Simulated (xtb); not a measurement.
# C2H5ClSSi (SMILES C=C(Cl)S[SiH3]): levels of theory compared

Wanted: a comparison of 4 runs (GFN-FF, GFN2-xTB, GFN0-xTB, GFN1-xTB) of C2H5ClSSi. 

Program for the calculation: xtb 6.7.1.

2 further runs of the same task are left out: 1 that didn't finish, 1 set aside as unsound or not needed.

## (1) The system as given

C2H5ClSSi has 10 atoms, charge 0, and is taken as a singlet. As SMILES, `C=C(Cl)S[SiH3]`. Geometry: optimised at GFN2-xTB. This is one conformer, not always the lowest.

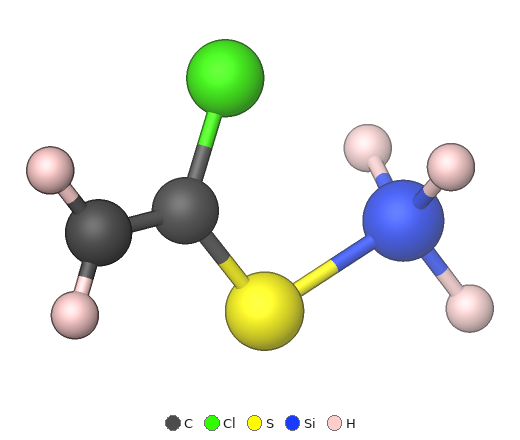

Viewed from a chosen angle; carbon dark grey, chlorine green, sulfur yellow, silicon blue, hydrogen pink.

## (2) Energy and gradient at GFN-FF (run 1)

File xcontrol:

```
$chrg 0
$spin 0
$end
```

File input.xyz:

```xyz
10

C     -1.10044     1.81418     0.91031
C     -0.31792     0.85011     0.44958
Cl     1.17706     0.47260     1.24411
S     -0.71232    -0.09403    -0.97608
Si     0.79244    -1.65819    -0.93370
H     -0.83995     2.39299     1.77768
H     -2.02585     2.03607     0.41157
H      0.34880    -2.46700    -2.05830
H      0.66834    -2.34986     0.34013
H      2.09304    -1.04796    -1.16239
```

Launch:

```bash
$ xtb input.xyz --gff -I xcontrol --grad --parallel 1 | tee xtb.out
```

Log:

```text
* xtb version 6.7.1
[...]
         ::                     SUMMARY                     ::
         :::::::::::::::::::::::::::::::::::::::::::::::::::::
         :: total energy              -1.213146752450 Eh    ::
         :: gradient norm              0.023445079379 Eh/a0 ::
         ::.................................................::
         :: bond energy               -1.277599102175 Eh    ::
         :: angle energy               0.019408829318 Eh    ::
         :: torsion energy             0.000016949378 Eh    ::
         :: repulsion energy           0.062390517401 Eh    ::
         :: electrostat energy        -0.009924241638 Eh    ::
         :: dispersion energy         -0.006297012589 Eh    ::
         :: HB energy                 -0.000000003206 Eh    ::
         :: XB energy                  0.000000000000 Eh    ::
         :: bonded atm energy         -0.001142688939 Eh    ::
         :: external energy            0.000000000000 Eh    ::
         :: add. restraining           0.000000000000 Eh    ::
         :: total charge              -0.000000000000 e     ::
[...]
molecular dipole:
                 x           y           z       tot (Debye)
 q only:       -0.212      -0.256      -0.280       1.105
           -------------------------------------------------
          | TOTAL ENERGY               -1.213146752450 Eh   |
          | GRADIENT NORM               0.023445079379 Eh/α |
           -------------------------------------------------
########################################################################
[WARNING] Runtime exception occurred
-1- gfnff_setup: Could not read topology file.
########################################################################
[...]
```

Standard error:

```text
normal termination of xtb
```

Wall time 0.013 s (1 thread of Arm Neoverse V1, shared host).

## (3) Energy and forces at GFN2-xTB (run 2)

File xtb.inp:

```
$chrg 0
$spin 0
$end
```

File coord:

```
$coord
     -2.079530216583      3.428303340774      1.720236588508  c
     -0.600781729541      1.606475075806      0.849583071109  c
      2.224321032252      0.893084566498      2.351027168908  cl
     -1.346089713093     -0.177690947499     -1.844523875725  s
      1.497494570198     -3.133524962593     -1.764437282563  si
     -1.587275458379      4.522095718968      3.359328337225  h
     -3.828301669573      3.847614670567      0.777754581112  h
      0.659136472269     -4.661954349452     -3.889623282317  h
      1.262979558132     -4.440591831213      0.642752546769  h
      3.955272367887     -1.980357389563     -2.196598750004  h
$end
```

Launch:

```bash
$ xtb --gfn 2 --grad --json -I xtb.inp -- coord > xtb.out
```

Log:

```text
* xtb version 6.7.1
[...]
          :  # basis functions                  43          :
[...]
          :  # electrons                        30          :
[...]
          :  Hamiltonian                  GFN2-xTB          :
[...]
          :  net charge                          0          :
          :  unpaired electrons                  0          :
[...]
   *** convergence criteria satisfied after 15 iterations ***
[...]
         ::                     SUMMARY                     ::
         :::::::::::::::::::::::::::::::::::::::::::::::::::::
         :: total energy             -16.355545671046 Eh    ::
         :: gradient norm              0.000208787196 Eh/a0 ::
         :: HOMO-LUMO gap              3.856323959323 eV    ::
         ::.................................................::
         :: SCC energy               -16.497822751248 Eh    ::
         :: -> isotropic ES            0.021816929094 Eh    ::
         :: -> anisotropic ES          0.000940661277 Eh    ::
         :: -> anisotropic XC          0.004127544783 Eh    ::
         :: -> dispersion             -0.008496005636 Eh    ::
         :: repulsion energy           0.142277080202 Eh    ::
         :: add. restraining           0.000000000000 Eh    ::
         :: total charge              -0.000000000000 e     ::
         :::::::::::::::::::::::::::::::::::::::::::::::::::::
[...]
        15        2.0000           -0.3756791             -10.2227 (HOMO)
        16                         -0.2339618              -6.3664 (LUMO)
[...]
     #   Z          covCN         q      C6AA      α(0)
     1   6          2.940    -0.114    30.895     9.116
     2   6          2.845     0.127    25.215     8.230
     3  17          1.117    -0.156   104.066    15.607
     4  16          2.015    -0.307   154.381    20.912
     5  14          3.697     0.493    97.360    18.898
     6   1          0.926     0.067     2.121     2.277
     7   1          0.926     0.074     2.045     2.236
     8   1          0.921    -0.069     4.584     3.349
     9   1          0.921    -0.058     4.297     3.242
    10   1          0.921    -0.056     4.244     3.222
[...]
molecular dipole:
                 x           y           z       tot (Debye)
 q only:        0.237      -0.543      -0.125
   full:        0.469      -0.420       0.189       1.672
molecular quadrupole (traceless):
[...]
          | TOTAL ENERGY              -16.355545671046 Eh   |
          | GRADIENT NORM               0.000208787196 Eh/α |
          | HOMO-LUMO GAP               3.856323959323 eV   |
           -------------------------------------------------
[...]
```

Standard error:

```text
normal termination of xtb
```

It took 0.03 s on 1 thread of Arm Neoverse V1, shared host.

Run 3 isn't shown in full; the table further down has it.

## (4) Energy and forces at GFN1-xTB (run 4)

File input.inp:

```
$chrg 0
$spin 0
$end
```

File struc.xyz:

```xyz
10

C     -1.100440     1.814180     0.910310
C     -0.317920     0.850110     0.449580
Cl     1.177060     0.472600     1.244110
S     -0.712320    -0.094030    -0.976080
Si     0.792440    -1.658190    -0.933700
H     -0.839950     2.392990     1.777680
H     -2.025850     2.036070     0.411570
H      0.348800    -2.467000    -2.058300
H      0.668340    -2.349860     0.340130
H      2.093040    -1.047960    -1.162390
```

Launch:

```bash
$ xtb struc.xyz --grad --json -I input.inp --gfn 1 > out.txt 2> xtb.err
```

Log:

```text
* xtb version 6.7.1
[...]
          :  # basis functions                  48          :
[...]
          :  # electrons                        30          :
[...]
          :  Hamiltonian                  GFN1-xTB          :
[...]
          :  net charge                          0          :
          :  unpaired electrons                  0          :
[...]
   *** convergence criteria satisfied after 11 iterations ***
[...]
         ::                     SUMMARY                     ::
         :::::::::::::::::::::::::::::::::::::::::::::::::::::
         :: total energy             -16.752384774219 Eh    ::
         :: gradient norm              0.038833558528 Eh/a0 ::
         :: HOMO-LUMO gap              4.275188957911 eV    ::
         ::.................................................::
         :: SCC energy               -16.890151188524 Eh    ::
         :: -> electrostatic           0.007287249896 Eh    ::
         :: repulsion energy           0.142414412264 Eh    ::
         :: dispersion energy         -0.004647997959 Eh    ::
         :: halogen bond corr.         0.000000000000 Eh    ::
         :: add. restraining           0.000000000000 Eh    ::
         :: total charge               0.000000000000 e     ::
         :::::::::::::::::::::::::::::::::::::::::::::::::::::
[...]
        15        2.0000           -0.4141401             -11.2693 (HOMO)
        16                         -0.2570298              -6.9941 (LUMO)
[...]
     #   Z sym  total        # sym  WBO       # sym  WBO       # sym  WBO
 ---------------------------------------------------------------------------
     1   6      3.983 --     2      1.877     6      0.972     7      0.970
     2   6      3.919 --     1      1.877     4      1.015     3      0.969
     3  17      1.259 --     2      0.969     5      0.159
     4  16      2.400 --     5      1.221     2      1.015
     5  14      4.274 --     4      1.221    10      0.937     9      0.937
                             8      0.936     3      0.159
     6   1      1.006 --     1      0.972
     7   1      1.006 --     1      0.970
     8   1      0.989 --     5      0.936
     9   1      0.995 --     5      0.937
    10   1      0.995 --     5      0.937
 ---------------------------------------------------------------------------
[...]
          | TOTAL ENERGY              -16.752384774219 Eh   |
          | GRADIENT NORM               0.038833558528 Eh/α |
          | HOMO-LUMO GAP               4.275188957911 eV   |
           -------------------------------------------------
[...]
```

Standard error:

```text
normal termination of xtb
```

It took 0.03 s on 1 thread of Arm Neoverse V1, shared host.

## (5) Overview of the runs

| run | level | energy (Eh) | dipole moment (D) | dispersion energy (kJ/mol) | largest force (eV/Å) | wall time |
| --- | --- | --- | --- | --- | --- | --- |
| 1 | GFN-FF | -1.213147 | 1.10 | -16.53 | 0.817 | 0.013 s |
| 2 | GFN2-xTB | -16.355546 | 1.67 | -22.31 | 0.006 | 0.03 s |
| 3 | GFN0-xTB | -16.396441 | 2.08 | -8.72 | 1.341 | 0.022 s |
| 4 | GFN1-xTB | -16.752385 | 0.29 | -12.20 | 1.649 | 0.03 s |

## (6) Results

| quantity | value |
| --- | --- |
| run 4: total energy | -16.75238 Eh |
| run 4: dipole moment | 0.29 D |
| run 4: HOMO energy | -11.27 eV |
| run 4: LUMO energy | -6.99 eV |
| run 4: HOMO–LUMO gap | 4.28 eV |
| run 4: dispersion energy | -12.20 kJ/mol |
| run 4: largest force on an atom | 1.649 eV/Å |

The dipole moment (its size) runs from 0.29 D (GFN1-xTB) to 2.08 D (GFN0-xTB). Over runs 2, 3, 4 the HOMO–LUMO gap runs from 3.86 eV (GFN2-xTB) to 4.28 eV (GFN1-xTB). Force-field and semi-empirical energies have zeros of their own, so their totals don't compare. All runs together took 0.095 s, the longest 0.03 s.
